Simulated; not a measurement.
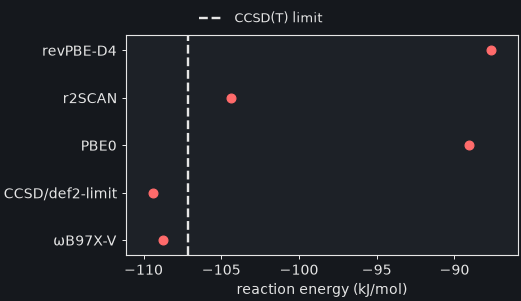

Electronic reaction energy of C₂H₉AlSi (C[SiH](C)[AlH2]) + CH₄O (CO) → C₃H₁₀OSi (CO[SiH](C)C) + AlH₃ ([AlH3]) (SMILES in brackets) at several levels (functionals in def2-TZVPP unless a basis is named), isolated molecules at PBE0-D4 triple-zeta geometries, minima by their frequencies, no zero-point or thermal terms. The line is frozen-core CCSD(T) at the basis limit (MP2 extrapolated from triple and quadruple zeta, plus CCSD(T) less MP2 in a smaller set). No dispersion term is added to r2SCAN and PBE0.

What do zero-point energy and temperature add?

Answer. Zero-point change −9.9 kJ/mol; at 298.15 K and 1 bar the CCSD(T) limit plus thermal terms gives an enthalpy of reaction of −117.4 and a free energy of −108.6 kJ/mol (harmonic PBE0-D4 modes, ideal gas).

Which level comes closest to the line (CCSD(T) limit), and which misses most?

Answer. Closest ωB97X-V (−108.7 kJ/mol), against −107.1 kJ/mol; farthest revPBE-D4 (−87.6 kJ/mol).

Note: one conformer of each flexible molecule.
